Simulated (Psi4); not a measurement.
# CH2BrCl (bromochloromethane) at HSE06/def2-SVPD

What is the energy change on altering one bond length of CH2BrCl (bromochloromethane) at HSE06/def2-SVPD? 

The calculation is run with Psi4 1.11.

3 further runs of the same task are left out: 3 that didn't finish.

## (1) The structure to begin with

The species is CH2BrCl (5 atoms), meant as a singlet with charge 0. SMILES: `ClCBr`. The coordinates come from a PBE0-D4/def2-TZVP relaxation.

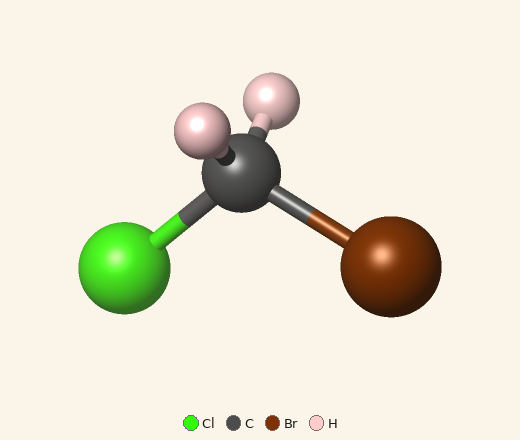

The structure, seen from a chosen angle (chlorine green, carbon dark grey, bromine brown, hydrogen pink).

## (2) Energy and forces at HSE06/def2-SVPD

Contents of ch2brcl.py:

```python
import psi4

psi4.set_memory(1600000000)
psi4.set_num_threads(1)
psi4.core.set_output_file('output.dat', False)

m = psi4.geometry("""
0 1
Cl    -3.05221005     0.29969167     0.98061668
C      0.00090707     0.09312570    -0.29963497
Br     2.48017105    -1.13780410     2.07490039
H      0.60115967     1.96454038    -0.88216195
H     -0.03004665    -1.21955365    -1.87372014
units bohr
symmetry c1
""")

options = {'basis': 'def2-SVPD', 'puream': True, 'e_convergence': 1e-09, 'd_convergence': 1e-08, 'scf_type': 'pk', 'dft_radial_points': 99, 'dft_spherical_points': 590}
psi4.set_options(options)

e, wfn = psi4.gradient("hse06", return_wfn=True)
psi4.oeprop(wfn, "LOWDIN_CHARGES", "MULLIKEN_CHARGES", "QUADRUPOLE", title="HSE06")
print('gradient / Eh bohr^-1')
print(e.np.round(6))
print(f'energy = {wfn.energy():.10f} Eh')
for k, v in sorted(psi4.core.scalar_variables().items()):
    print(f'{k:45s} {v:18.10f}')
```

Launch:

```
$ python ch2brcl.py
```

output.dat:

```text
[...]
  Running in c1 symmetry.
[...]
  Nuclear repulsion =  219.356437136673179
[...]
  Multiplicity = 1
[...]
  Nalpha       = 30
  Nbeta        = 30
[...]
    Number of basis functions: 104
[...]
   @RKS iter   1: -3072.37662192874359   -1.25418e+00   1.30671e-02 DIIS/ADIIS
[...]
   @RKS iter  11: -3072.68975691774904   -1.81899e-12   2.76051e-09 DIIS
[...]
    Orbital Energies [Eh]
    ---------------------
    Doubly Occupied:
       1A   -483.205744     2A   -101.700121     3A    -62.629474
       4A    -56.411754     5A    -56.408032     6A    -56.407908
       7A    -10.341746     8A     -9.541026     9A     -8.778185
      10A     -7.280978    11A     -7.270963    12A     -7.270497
      13A     -6.590244    14A     -6.577161    15A     -6.576710
      16A     -2.673241    17A     -2.669584    18A     -2.669227
      19A     -2.658666    20A     -2.658663    21A     -0.905748
      22A     -0.806930    23A     -0.666095    24A     -0.499229
      25A     -0.464338    26A     -0.437805    27A     -0.325878
      28A     -0.325125    29A     -0.296453    30A     -0.293587
[...]
  @RKS Final Energy: -3072.68975691774904
   => Energetics <=
    Nuclear Repulsion Energy =            219.3564371366731791
    One-Electron Energy =               -4706.0829407004312088
    Two-Electron Energy =                1509.4355514839128318
    DFT Exchange-Correlation Energy =     -95.3988048379036542
    Empirical Dispersion Energy =           0.0000000000000000
    VV10 Nonlocal Energy =                  0.0000000000000000
    Total Energy =                      -3072.6897569177494915
[...]
  -Total Gradient:
     Atom            X                  Y                   Z
    ------   -----------------  -----------------  -----------------
       1        0.004149099352    -0.000404500756    -0.001341708139
       2       -0.001226207078     0.001786887366    -0.004960207816
       3       -0.001392632606     0.000596564444    -0.001028726158
       4       -0.001670987411    -0.005577554241     0.002236313841
       5        0.000147892110     0.003597441222     0.005093498508
[...]
 Multipole Moments:
 ------------------------------------------------------------------------------------
     Multipole            Electronic (a.u.)      Nuclear  (a.u.)        Total (a.u.)
 ------------------------------------------------------------------------------------
 L = 1.  Multiply by 2.5417464519 to convert [e a0] to [Debye]
 Dipole X            :          6.6722988           -6.5299716            0.1423272
 Dipole Y            :         -2.7537965            2.9054683            0.1516718
 Dipole Z            :          4.5955673           -5.1732225           -0.5776552
 Magnitude           :                                                    0.6139600
 L = 2.  Multiply by 1.3450342976 to convert [e a0^2] to [Debye ang]
 Quadrupole XX       :       -383.2108095          353.7402202          -29.4705893
 Quadrupole XY       :         93.8578540          -93.6430916            0.2147624
[...]
  Mulliken Charges: (a.u.)
   Center  Symbol    Alpha    Beta     Spin     Total
       1    CL     8.66001  8.66001  0.00000 -0.32002
       2     C     2.96942  2.96942  0.00000  0.06116
       3    BR    17.53731 17.53731  0.00000 -0.07462
       4     H     0.41663  0.41663  0.00000  0.16674
       5     H     0.41663  0.41663  0.00000  0.16674
   Total alpha = 30.00000, Total beta = 30.00000, Total charge = -0.00000
  Lowdin Charges: (a.u.)
   Center  Symbol    Alpha    Beta     Spin     Total
       1    CL     8.32555  8.32555  0.00000  0.34890
[...]
```

The script printed:

```text
gradient / Eh bohr^-1
[[ 0.004149 -0.000405 -0.001342]
 [-0.001226  0.001787 -0.00496 ]
 [-0.001393  0.000597 -0.001029]
 [-0.001671 -0.005578  0.002236]
 [ 0.000148  0.003597  0.005093]]
energy = -3072.6897569177 Eh
CURRENT ENERGY                                  -3072.6897569177
CURRENT REFERENCE ENERGY                        -3072.6897569177
DD SOLVATION ENERGY                                 0.0000000000
DFT FUNCTIONAL TOTAL ENERGY                     -3072.6897569177
DFT TOTAL ENERGY                                -3072.6897569177
DFT VV10 ENERGY                                     0.0000000000
DFT XC ENERGY                                     -95.3988048379
GRID ELECTRONS ALPHA                               30.0000001055
GRID ELECTRONS BETA                                30.0000001055
GRID ELECTRONS TOTAL                               60.0000002109
NUCLEAR REPULSION ENERGY                          219.3564371367
ONE-ELECTRON ENERGY                             -4706.0829407004
PCM POLARIZATION ENERGY                             0.0000000000
PE ENERGY                                           0.0000000000
SCF ITERATION ENERGY                            -3072.6897569177
SCF ITERATIONS                                     11.0000000000
SCF TOTAL ENERGY                                -3072.6897569177
TWO-ELECTRON ENERGY                              1509.4355514839
XC GRID RADIAL POINTS                              99.0000000000
XC GRID SPHERICAL POINTS                          590.0000000000
XC GRID TOTAL POINTS                           280447.0000000000
```

Run time: 37 s. Hardware: 1 thread of Intel Xeon Platinum 8488C (Sapphire Rapids), shared host; peak memory 0.8 GiB.

## (3) The distorted shape: the energy at HSE06/def2-SVPD

Contents of ch2brcl.py:

```python
import psi4

psi4.set_memory(1600000000)
psi4.set_num_threads(1)
psi4.set_output_file('run.log', False)

mol = psi4.geometry("""
Cl    -3.189551     0.940259    -0.988966
C     -1.573911     0.830949    -1.666446
Br     1.312450    -0.602100     1.097990
H     -1.256271     1.821259    -1.974706
H     -1.590291     0.136309    -2.499416
units angstrom
symmetry c1
""")

psi4.set_options({
    'puream': True,
    'e_convergence': 1e-09,
    'd_convergence': 1e-08,
    'scf_type': 'pk',
    'dft_radial_points': 99,
    'dft_spherical_points': 590,
})

E = psi4.energy('hse06/def2-SVPD')
print(f'hse06/def2-SVPD energy: {E:.10f} Eh')
```

Launch:

```
$ python ch2brcl.py
```

run.log:

```text
[...]
  Running in c1 symmetry.
[...]
  Nuclear repulsion =  139.259440948824988
[...]
  Multiplicity = 1
[...]
  Nalpha       = 30
  Nbeta        = 30
[...]
    Number of basis functions: 104
[...]
   @RKS iter   1: -3071.95925138228858   -1.29576e+00   1.42086e-02 ADIIS/DIIS
[...]
   @RKS iter  44: -3072.53785148339921   -3.22871e-11   8.47100e-09 DIIS
[...]
    Orbital Energies [Eh]
    ---------------------
    Doubly Occupied:
       1A   -483.159801     2A   -101.772350     3A    -62.583106
       4A    -56.365467     5A    -56.361596     6A    -56.361596
       7A    -10.385762     8A     -9.611388     9A     -8.730436
      10A     -7.350372    11A     -7.343632    12A     -7.339832
      13A     -6.542157    14A     -6.529241    15A     -6.529240
      16A     -2.624779    17A     -2.621364    18A     -2.621363
      19A     -2.611019    20A     -2.611019    21A     -0.944401
      22A     -0.722063    23A     -0.711490    24A     -0.523485
      25A     -0.499526    26A     -0.420673    27A     -0.372690
      28A     -0.260397    29A     -0.255228    30A     -0.255226
[...]
  @RKS Final Energy: -3072.53785148339921
   => Energetics <=
    Nuclear Repulsion Energy =            139.2594409488249880
    One-Electron Energy =               -4546.3208081164339092
    Two-Electron Energy =                1429.7793507911044344
    DFT Exchange-Correlation Energy =     -95.2558351068946223
    Empirical Dispersion Energy =           0.0000000000000000
    VV10 Nonlocal Energy =                  0.0000000000000000
    Total Energy =                      -3072.5378514833992085
[...]
 Multipole Moments:
 ------------------------------------------------------------------------------------
     Multipole            Electronic (a.u.)      Nuclear  (a.u.)        Total (a.u.)
 ------------------------------------------------------------------------------------
 L = 1.  Multiply by 2.5417464519 to convert [e a0] to [Debye]
 Dipole X            :         10.8038279          -12.5429998           -1.7391720
 Dipole Y            :         -4.9952374            5.8908752            0.8956378
 Dipole Z            :          9.1632852          -10.9322500           -1.7689648
 Magnitude           :                                                    2.6374462
[...]
```

On the terminal:

```text
hse06/def2-SVPD energy: -3072.5378514834 Eh
```

Wall time 79 s (1 thread of Intel Xeon Platinum 8488C (Sapphire Rapids), shared host); peak memory 0.77 GiB.

## (4) What came out

Level: HSE06/def2-SVPD.

```
                                                          quantity           value
                                         first shape: total energy  -3072.68976 Eh
                                        first shape: dipole moment          1.56 D
                                          first shape: HOMO energy        -7.99 eV
                                          first shape: LUMO energy        -1.25 eV
                                        first shape: HOMO–LUMO gap         6.74 eV
                             first shape: largest force on an atom      0.321 eV/Å
                                     distorted shape: total energy  -3072.53785 Eh
                                    distorted shape: dipole moment          6.70 D
                                      distorted shape: HOMO energy        -6.95 eV
                                      distorted shape: LUMO energy        -6.46 eV
                                    distorted shape: HOMO–LUMO gap         0.49 eV
energy change with the C2–Br3 bond stretched from 1.930 to 4.246 Å        4.134 eV
```

What this shows: One bond (distorted shape) is far stretched, which a spin-restricted single reference describes badly; a broken-symmetry solution may lie lower. With the C2–Br3 bond stretched from 1.930 to 4.246 Å the energy rises by 4.13 eV (95 kcal/mol). The first shape isn't relaxed at this level, so the change isn't measured from a minimum. A restricted reference can't describe the breaking bond well at this length. The largest force (first shape) is 0.32 eV/Å: the shape isn't a stationary point for this species at this level. Mulliken charges (first shape) run from -0.32 on Cl1 to +0.17 on H4; in a basis this large or diffuse they mean little.
